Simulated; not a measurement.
## Electronic structure of CH12OSi4 (SMILES [SiH3]O[SiH2]C([SiH3])[SiH3]) in real space

Input file:

```
basis:
  gaussian:
    orbitals: def2-SVPD
crystal:
  periodic: [false, false, false]
  atoms:
    - {symbol: C, position_ang: [1.877018, -0.431840, 1.516231]}
    - {symbol: O, position_ang: [-0.599396, 0.978219, 1.190869]}
    - {symbol: Si, position_ang: [-2.162655, 0.454287, 0.991737]}
    - {symbol: Si, position_ang: [0.959853, 0.937260, 0.618858]}
    - {symbol: Si, position_ang: [1.460144, -0.411951, 3.362418]}
    - {symbol: Si, position_ang: [1.529598, -2.119724, 0.745509]}
    - {symbol: H, position_ang: [-2.437345, -0.683494, 1.916125]}
    - {symbol: H, position_ang: [-3.090402, 1.577581, 1.303291]}
    - {symbol: H, position_ang: [-2.379452, 0.006079, -0.417618]}
    - {symbol: H, position_ang: [0.940497, 0.694647, -0.858669]}
    - {symbol: H, position_ang: [1.596640, 2.256107, 0.896706]}
    - {symbol: H, position_ang: [2.962366, -0.229982, 1.421536]}
    - {symbol: H, position_ang: [0.126601, -1.042603, 3.595103]}
    - {symbol: H, position_ang: [1.432215, 0.986019, 3.891364]}
    - {symbol: H, position_ang: [2.488071, -1.189319, 4.119143]}
    - {symbol: H, position_ang: [0.053575, -2.274896, 0.552850]}
    - {symbol: H, position_ang: [2.196028, -2.239653, -0.586376]}
    - {symbol: H, position_ang: [2.005876, -3.232216, 1.624146]}
hamiltonian:
  xc: pbe0
output:
  forces: true
  orbitals: {seedname: orbitals}
```

Launched as:

```sh
dft run input.yaml --threads 4 --pin off --max-ram 7830MiB --events-out events.jsonl --progress --plain --runs-dir runs
```

Geometry: r2SCAN-D4/def2-SVP.

Theory: isolated molecule in a Gaussian basis; Kohn-Sham density functional theory, functional PBE0.

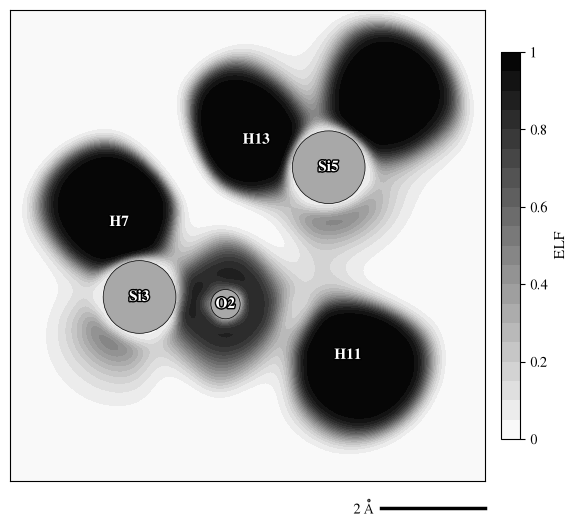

Figure 1. ELF on the plane of atoms O2, Si3 and H7. Grey discs cover the atomic cores.

Describe what can be read from this map.

Answer.
- The plane passes through O, Si and H nuclei.
- Si–O (1.66 Å): the ELF peaks at about 0.85 between the atoms; a polar covalent bond.
- Si–H (1.49 Å): the ELF climbs to about 1 towards the hydrogen, as it does in any bond to H.
- The ELF also peaks beside O2, away from the bonds: lone-pair regions.

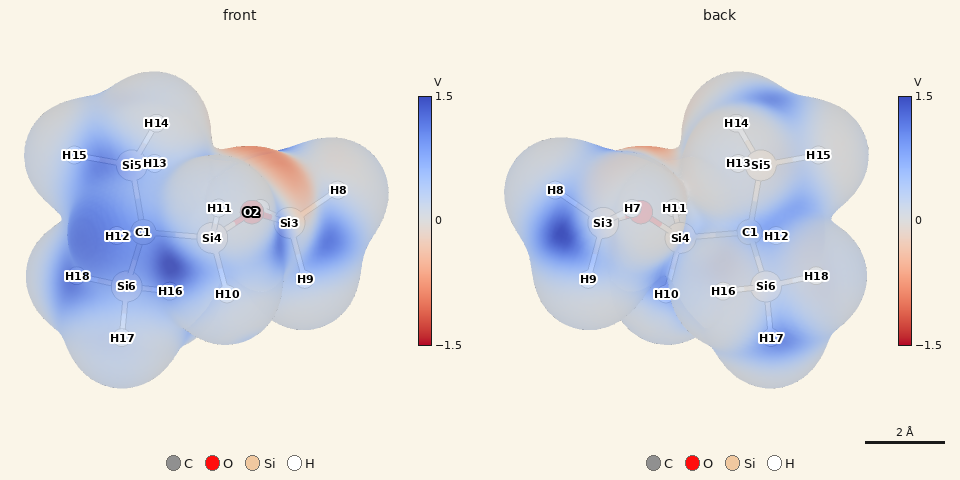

Figure 2. The electrostatic potential painted on the density surface at 0.002 e/bohr³, seen from the front and from behind; red is negative and blue positive.

Where is the surface potential most negative and most positive?

Answer. The most negative region (about −0.7 V) lies over O2, the most positive (about +1.4 V) over Si3 and Si4.

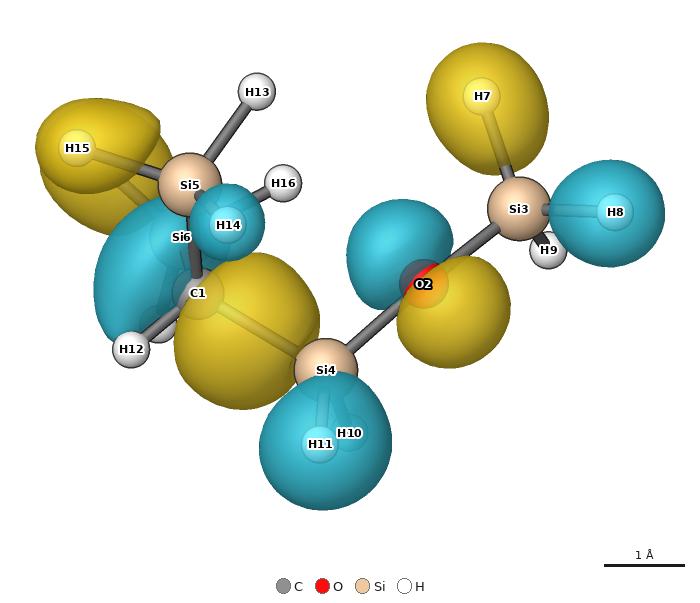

Figure 3. The HOMO at ±0.1 Å⁻³ᐟ² (yellow and cyan are the two phases), seen from one side.

What is the character of this orbital?

Answer. It lies mainly on C1 (about 20 %), O2 (about 20 %), Si4 (about 15 %), H11 (about 10 %), Si6 (about 5 %) and Si3 (about 5 %). Its energy is −8.39 eV.

Run time: the run behind this (18 atoms in its input) needed 9.6 s of wall time on 4 threads of Arm Neoverse V2. The host was shared with other jobs. The program was a development build.
